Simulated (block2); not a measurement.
# DMRG/STO-3G (start occupation bias 0.3) run of CHF3 (SMILES FC(F)F)

Aim: a single-point energy of CHF3. 

The calculation is run with block2 0.5.4.

2 further runs of the same task are left out: 2 that didn't finish.

## 1. The system as given

CHF3: 5 atoms, total charge 0, spin state singlet. SMILES: `FC(F)F`. The C2–H5 distance was set to 2.429 Å, away from the relaxed value. At this shape a bond of the SMILES string is far longer than usual.

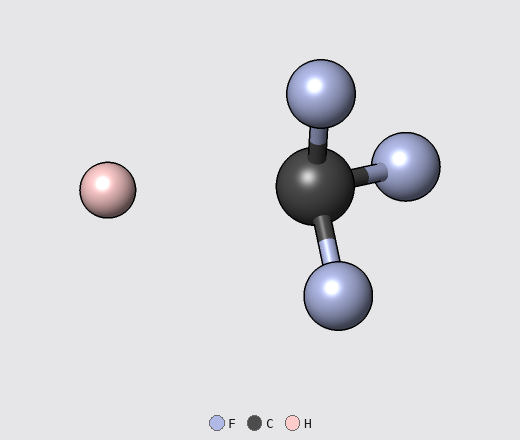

The structure, seen from a chosen angle (fluorine light blue, carbon dark grey, hydrogen pink).

## 2. The energy at DMRG/STO-3G (start occupation bias 0.3)

File integrals.py:

```python
from pyscf import ao2mo, gto, mcscf, mp, scf
from pyscf.tools import fcidump

geom = [
    ("F", (-1.098023, -1.576672, 0.924877)),
    ("C", (-0.411403, -1.189672, -0.143383)),
    ("F", (0.612067, -2.019212, -0.307603)),
    ("F", (-1.201623, -1.283052, -1.206573)),
    ("H", (0.377570, 1.091490, 0.131950)),
]
mol = gto.M(
    atom=geom,
    basis="sto-3g",
    charge=0,
    verbose=3,
    max_memory=2000,
)
print("basis functions         : %d" % (mol.nao))
mf = scf.RHF(mol)
mf.conv_tol = 1e-10
mf.max_cycle = 200
mf.kernel()
if not mf.converged:
    mf = mf.newton().run(mf.mo_coeff, mf.mo_occ)
print("E(SCF)                  : %.10f" % (mf.e_tot))
# natural orbitals of MP2 give a compact matrix product state
occ_no, mo = mcscf.addons.make_natural_orbitals(mp.MP2(mf, frozen=4).run())
mf.mo_coeff = mo
# FCIDUMP for the DMRG program
cas = mcscf.CASCI(mf, 17, 26)
h1, ecore = cas.get_h1eff()
fcidump.from_integrals("FCIDUMP", h1, cas.get_h2eff(), 17, 26, nuc=ecore, ms=0)
```

File block.conf:

```
sym c1
orbitals FCIDUMP
nelec 26
spin 0
irrep 1
occ 2 2 2 2 2 2 2 2 2 2 2 2 2 0 0 0 0
cbias 0.3
schedule
0 150 1E-09 1E-04
4 225 1E-09 1E-04
6 300 1E-09 1E-05
10 300 1E-10 0.0
end
maxiter 16
sweep_tol 1E-09
fiedler
mem 2g
num_thrds 1
prefix ./tmp
outputlevel 1
onepdm
```

The run is started by

```console
$ python integrals.py && block2main block.conf
```

What it wrote:

```text
$ python integrals.py
basis functions         : 21
converged SCF energy = -331.807577731831
E(SCF)                  : -331.8075777318
E(RMP2) = -331.987284601628  E_corr = -0.179706869797087
E(SCS-RMP2) = -332.003309804932  E_corr = -0.195732073100797

$ block2main block.conf

[... 33 lines left out ...]
integral sym error =            0
[... 63 lines left out ...]
Final canonical form =  CRRRRRRRRRRRRRRRR 0
DMRG Energy = -332.072432553850547
[... 22 lines left out ...]
Expectation | Direction =  forward | BRA bond dimension =  300 | KET bond dimension =  300
Time elapsed =      1.300
NPDM Sorting | Nsites =    17 | Nmaxops =  2 | DotSite = 2 | SymbolFree = T | Compressed = T | LowMem = F | Mem = 2.26 KB
Ttotal =      0.000

DMRG OCC =   1.999 1.999 1.999 1.995 1.994 1.994 1.991 1.991 1.987 1.983 1.967 1.967 1.429 0.592 0.037 0.037 0.039
```

Wall time 5.6 min (1 thread of Intel Xeon at 2.50GHz (Skylake/Cascade Lake), shared host); peak memory 0.55 GiB.

## 3. Outcome

At DMRG/STO-3G (start occupation bias 0.3), 4 core orbitals frozen:

```
    quantity          value
total energy  -332.07243 Eh
```
